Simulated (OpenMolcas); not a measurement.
Run report: C₂H₆B, excited-state calculation (part 1 of 3)

C₂H₆B, multiplicity 2, SMILES [BH]CC, computed with RASSCF/ANO-RCC-VDZ, DKH2 (OpenMolcas 26.06).

The geometry comes from this level: PBE0-D4/def2-TZVP.

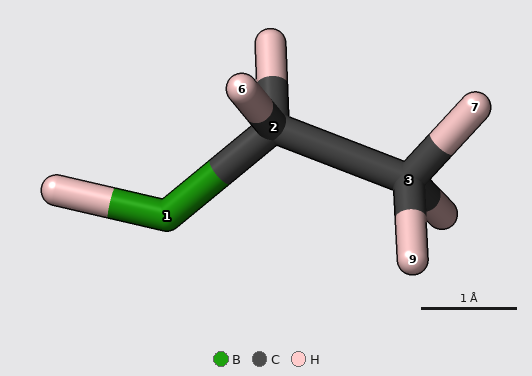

**Figure 1.** The structure as given in the input (stick view, seen at a tilt; atoms are numbered from 1 in the order of the input).

### Input
```
&GATEWAY
Coord
9
bohr
B     -2.67452938     0.97755532    -1.17843321
C      0.14645377     0.65554599    -0.56805167
C      0.95374478    -1.38233466     1.30126541
H     -3.61995936     2.47024999    -2.58949171
H      1.09736396     0.39873221    -2.40599930
H      0.80993662     2.53450068     0.04629829
H      3.00145200    -1.41011363     1.56620501
H      0.37284296    -3.25221866     0.65025476
H      0.07974644    -1.07903362     3.14563811
Basis = ANO-RCC-VDZ
Group = NoSym
&SEWARD
&RASSCF
FileOrb = $CurrDir/step2.RasOrb
Spin = 2
Nactel = 7 1 1
Inactive = 8
Ras1 = 2
Ras2 = 3
Ras3 = 2
CIRoot = 6 6 1
OrbListing = Nothing
```

Run on 1 thread of Intel Xeon (Granite Rapids), 64 GiB of memory available, shared host.

Launch command:
```bash
export MOLCAS_MEM=1860
pymolcas step17.input > step17.log
```

### Log
```
--- Start Module: gateway ---

                                              &GATEWAY

                       available to each process: 1.9 GB of memory, 1 thread

++    Symmetry information:
      ---------------------

                    Character Table for C1

                             E
                    a        1  x, y, xy, Rz, z, xz, Ry, yz, Rx, I
--

++    Basis set information:
      ----------------------

      Basis set label: B.ANO-RCC...3S2P.

      Electronic valence basis set:
      ------------------
      Associated Effective Charge   5.000000 au
      Associated Actual Charge      5.000000 au
      Nuclear Model: Point charge

      Shell  nPrim  nBasis  Cartesian Spherical Contaminant
         s      14       3        X
         p       9       2        X

      Basis set label: C.ANO-RCC...3S2P.

      Electronic valence basis set:
      ------------------
      Associated Effective Charge   6.000000 au
      Associated Actual Charge      6.000000 au
      Nuclear Model: Point charge

      Shell  nPrim  nBasis  Cartesian Spherical Contaminant
         s      14       3        X
         p       9       2        X

      Basis set label: H.ANO-RCC...2S.

      Electronic valence basis set:
      ------------------
      Associated Effective Charge   1.000000 au
      Associated Actual Charge      1.000000 au
      Nuclear Model: Point charge

      Shell  nPrim  nBasis  Cartesian Spherical Contaminant
         s       8       2        X
--

++    Molecular structure info:
      -------------------------

                    ************************************************
                    **** Cartesian Coordinates / bohr, angstrom ****
                    ************************************************

     Center  Label                x              y              z                     x              y              z
        1      B1              -2.674529       0.977555      -1.178433             -1.415300       0.517300      -0.623600
        2      C2               0.146454       0.655546      -0.568052              0.077500       0.346900      -0.300600
        3      C3               0.953745      -1.382335       1.301265              0.504700      -0.731500       0.688600
        4      H4              -3.619959       2.470250      -2.589492             -1.915600       1.307200      -1.370300
        5      H5               1.097364       0.398732      -2.405999              0.580700       0.211000      -1.273200
        6      H6               0.809937       2.534501       0.046298              0.428600       1.341200       0.024500
        7      H7               3.001452      -1.410114       1.566205              1.588300      -0.746200       0.828800
        8      H8               0.372843      -3.252219       0.650255              0.197300      -1.721000       0.344100
        9      H9               0.079746      -1.079034       3.145638              0.042200      -0.571000       1.664600

                    ***************************************
                    *    InterNuclear Distances / bohr    *
                    ***************************************

               1 B1            2 C2            3 C3            4 H4            5 H5            6 H6
    1 B1       0.000000
    2 C2       2.904170        0.000000
    3 C3       4.988222        2.880802        0.000000
    4 H4       2.261208        4.643839        7.134365        0.000000
    5 H5       4.008632        2.085242        4.115415        5.155385        0.000000
    6 H6       4.008185        2.085211        4.115486        5.155143        3.264642        0.000000
    7 H7       6.741718        4.119832        2.064962        8.727550        4.761920        4.761600
    8 H8       5.524633        4.099530        2.063426        7.693184        4.816125        5.834547
    9 H9       5.523874        4.099355        2.063389        7.692656        5.834382        4.816297

               7 H7            8 H8            9 H9
    7 H7       0.000000
    8 H8       3.337949        0.000000
    9 H9       3.337752        3.321984        0.000000

                    *******************************************
                    *    InterNuclear Distances / angstrom    *
                    *******************************************

               1 B1            2 C2            3 C3            4 H4            5 H5            6 H6
    1 B1       0.000000
    2 C2       1.536820        0.000000
    3 C3       2.639653        1.524455        0.000000
    4 H4       1.196580        2.457414        3.775344        0.000000
    5 H5       2.121277        1.103463        2.177784        2.728112        0.000000
    6 H6       2.121040        1.103446        2.177821        2.727984        1.727574        0.000000
    7 H7       3.567564        2.180121        1.092731        4.618420        2.519900        2.519730
    8 H8       2.923510        2.169378        1.091918        4.071057        2.548584        3.087509
    9 H9       2.923108        2.169285        1.091899        4.070778        3.087422        2.548675

               7 H7            8 H8            9 H9
    7 H7       0.000000
    8 H8       1.766366        0.000000
    9 H9       1.766262        1.757918        0.000000

                    **************************************
                    *    Valence Bond Angles / degree    *
                    **************************************
                          Atom centers                 Phi
                      2 C2       1 B1       4 H4       127.62
                      1 B1       2 C2       3 C3       119.14
                      1 B1       2 C2       5 H5       105.75
                      1 B1       2 C2       6 H6       105.73
                      3 C3       2 C2       5 H5       110.92
                      3 C3       2 C2       6 H6       110.92
                      5 H5       2 C2       6 H6       103.04
                      2 C2       3 C3       7 H7       111.76
                      2 C2       3 C3       8 H8       110.94
                      2 C2       3 C3       9 H9       110.94
                      7 H7       3 C3       8 H8       107.91
                      7 H7       3 C3       9 H9       107.90
                      8 H8       3 C3       9 H9       107.22

           ***************************************************************
           *              Valence Dihedral Angles / degree               *
           ***************************************************************
                    Atom centers                       Phi1     Phi2     Theta
           4 H4       1 B1       2 C2       5 H5        127.62   105.75   -54.40
           4 H4       1 B1       2 C2       6 H6        127.62   105.73    54.43
           3 C3       2 C2       1 B1       4 H4        119.14   127.62  -179.99
           1 B1       2 C2       3 C3       7 H7        119.14   111.76  -179.97
           1 B1       2 C2       3 C3       8 H8        119.14   110.94    59.55
           1 B1       2 C2       3 C3       9 H9        119.14   110.94   -59.51
           5 H5       2 C2       3 C3       7 H7        110.92   111.76    56.95
           5 H5       2 C2       3 C3       8 H8        110.92   110.94   -63.52
           5 H5       2 C2       3 C3       9 H9        110.92   110.94   177.41
           6 H6       2 C2       3 C3       7 H7        110.92   111.76   -56.92
           6 H6       2 C2       3 C3       8 H8        110.92   110.94  -177.39
           6 H6       2 C2       3 C3       9 H9        110.92   110.94    63.55
--

            Nuclear Potential Energy             63.15406530 au

--- Stop Module: gateway /rc=_RC_ALL_IS_WELL_ ---

--- Start Module: seward ---

                                              &SEWARD

                       available to each process: 1.9 GB of memory, 1 thread

               SEWARD will generate:
                  Multipole Moment integrals up to order  2
                  Kinetic Energy integrals
                  Nuclear Attraction integrals (point charge)
                  One-Electron Hamiltonian integrals
                  Velocity integrals
                  Relativistic Douglas-Kroll-Hess integrals:
                    - Parametrization         : EXP
                    - DKH order of Hamiltonian: 2
                    - DKH order of Properties : 0
                         - multipole moment operators
                         - electric potential operators
                         - contact operators
                  Orbital angular momentum around ( -0.3529   0.0414  -0.0916 )
                  Velocity quadrupole around ( -0.3529   0.0414  -0.0916 )
                  Atomic mean-field integrals
                  Two-Electron Repulsion integrals

                   Integrals are discarded if absolute value <: 1.00E-14
                   Integral cutoff threshold is set to       <: 1.00E-16

            Nuclear Potential Energy             63.15406530 au

      Basis set specifications :
      Symmetry species         a
      Basis functions           39

--- Stop Module: seward /rc=_RC_ALL_IS_WELL_ ---
--- Module seward spent 1 second ---

--- Start Module: rasscf ---

                                              &RASSCF

                       available to each process: 1.9 GB of memory, 1 thread

      Header of the ONEINT file:
      --------------------------

      OrdInt status: non-squared

      Cartesian coordinates in angstrom:
      -----------------------------------------------------
      No.  Label        X            Y            Z
      -----------------------------------------------------
       1   B1        -1.41530000   0.51730000  -0.62360000
       2   C2         0.07750000   0.34690000  -0.30060000
       3   C3         0.50470000  -0.73150000   0.68860000
       4   H4        -1.91560000   1.30720000  -1.37030000
       5   H5         0.58070000   0.21100000  -1.27320000
       6   H6         0.42860000   1.34120000   0.02450000
       7   H7         1.58830000  -0.74620000   0.82880000
       8   H8         0.19730000  -1.72100000   0.34410000
       9   H9         0.04220000  -0.57100000   1.66460000
      -----------------------------------------------------
      Nuclear repulsion energy =   63.15406530

++    Wave function specifications:
      -----------------------------

      Number of closed shell electrons          16
      Number of electrons in active shells       7
      Max number of holes in RAS1 space          1
      Max nr of electrons in RAS3 space          1
      Number of inactive orbitals                8
      Number of active orbitals                  7
      Number of secondary orbitals              24
      Spin quantum number                      0.5
      State symmetry                             1
--

++    Orbital specifications:
      -----------------------

      Symmetry species                           1
                                                 a
      Frozen orbitals                            0
      Inactive orbitals                          8
      Active orbitals                            7
      RAS1 orbitals                              2
      RAS2 orbitals                              3
      RAS3 orbitals                              2
      Secondary orbitals                        24
      Deleted orbitals                           0
      Number of basis functions                 39
--

++    CI expansion specifications:
      ----------------------------

      Number of CSFs                           112
      Number of determinants                   169
      Number of root(s) required                 6
      Root chosen for geometry opt.              6
      CI roots used                              1     2     3     4     5     6
      weights                                0.167 0.167 0.167 0.167 0.167 0.167
      highest root included in the CI            6
      max. size of the explicit Hamiltonian    112
--

++    Optimization specifications:
      ----------------------------

      RASSCF algorithm: Conventional
      Maximum number of macro iterations       200
      Maximum number of SX iterations          100
      Threshold for RASSCF energy            1.000E-08
      Threshold for max MO rotation          1.000E-01
      Threshold for max BLB element          1.000E-04
      Level shift parameter                  5.000E-01
      Make Quasi-Newton update
--

      The MO-coefficients are taken from the file:
      step2.RasOrb
      Title: RASSCF average (pseudo-natural) orbitals

      Total molecular charge    0.00

      ************************************************************************************************************************
      *                                            Wave function control section                                             *
      ************************************************************************************************************************

                                         RASSCF iterations: Energy and convergence statistics
                                         ----------------------------------------------------
```

The OpenMolcas run behind this (9 atoms in its input) took 7.2 s on one thread of Intel Xeon 6975P-C (Granite Rapids). The machine was shared with other jobs.
